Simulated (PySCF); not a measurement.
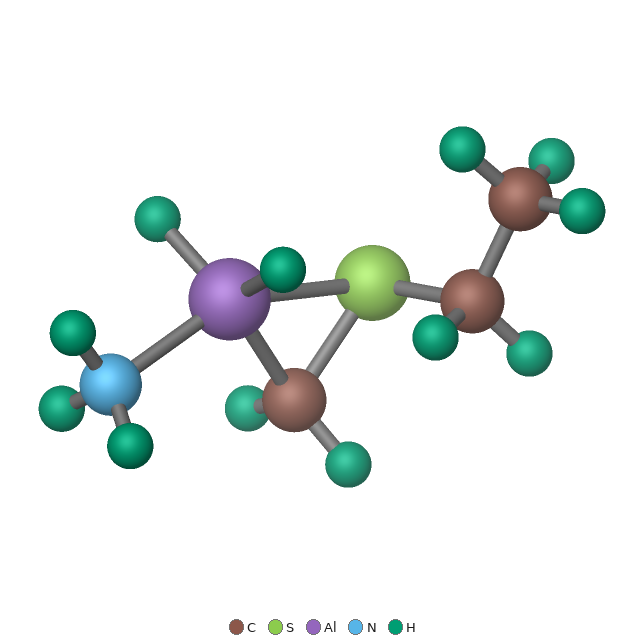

The geometry was computed by an optimisation with GFN2-xTB. No frequency run is at hand to confirm it as a minimum. Method: B3LYP/def2-SVPD, gas phase (PySCF 2.14.0). Excitations: vertical, linear response.

Predict the main results.

The species is C3H12AlNS.
- dipole moment: 4.88 D
- HOMO energy (Kohn–Sham orbital): −5.57 eV
- LUMO energy (Kohn–Sham orbital): −0.64 eV
- HOMO–LUMO gap: 4.92 eV
- mean static polarisability: 101.8 bohr³
- lowest vertical singlet excitation: 4.30 eV
- its oscillator strength: 0.068

The geometry is semi-empirical. Around Al such bond lengths and angles can be off by a tenth of an ångström or more and by several degrees, and values that hang on the shape move with them.

The TDDFT B3LYP/def2-SVPD run behind this (18 atoms in its input) took 35 s on one thread of Arm Neoverse V1, with a peak memory of 0.86 GiB. The host was shared with other jobs.
